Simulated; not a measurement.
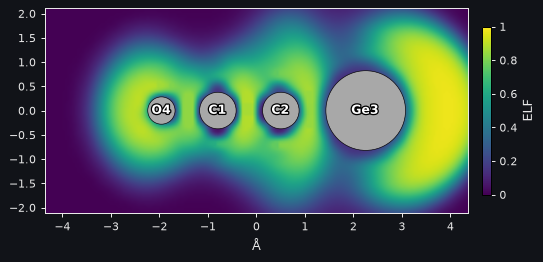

C$_{2}$GeO. ELF on a plane that holds the molecular axis. Grey discs cover the atomic cores.

Geometry: PBE0-D3(BJ)/def2-SVP.

Computed with an electronic-structure code, isolated molecule in a Gaussian basis; Kohn-Sham density functional theory, functional PBE0.

The calculation's input:

```
crystal:
  periodic: [false, false, false]
  atoms:
    - {symbol: C, position_ang: [0.000000, 0.000000, -0.795523]}
    - {symbol: C, position_ang: [0.000000, 0.000000, 0.502647]}
    - {symbol: Ge, position_ang: [0.000000, 0.000000, 2.252384]}
    - {symbol: O, position_ang: [0.000000, 0.000000, -1.959507]}
basis:
  gaussian:
    orbitals: def2-TZVPD
hamiltonian:
  xc: pbe0
output: {forces: true, orbitals: {seedname: orbitals}}
```

Command:

```sh
dft run input.yaml --threads 1 --pin off --max-ram 2610MiB --events-out events.jsonl --progress --plain --runs-dir runs
```

Question: Describe what can be read from this map.

Answer: Atoms in the plane: C, Ge and O. C–O (1.16 Å): the ELF peaks at about 0.85 between the atoms: a multiple bond. C–C (1.30 Å): the ELF peaks at about 0.85 between the atoms; a short, multiple covalent bond. C–Ge (1.75 Å): the ELF peaks at about 0.85 in the valence shell of C, 0.6 Å from its nucleus, and is about 0.35 at the midpoint. The ELF also peaks beside O4, away from the bonds: lone-pair regions.

The run behind this (4 atoms in its input) took 14 s on one thread of Arm Neoverse N1. The host was shared with other jobs. The program was a development build.
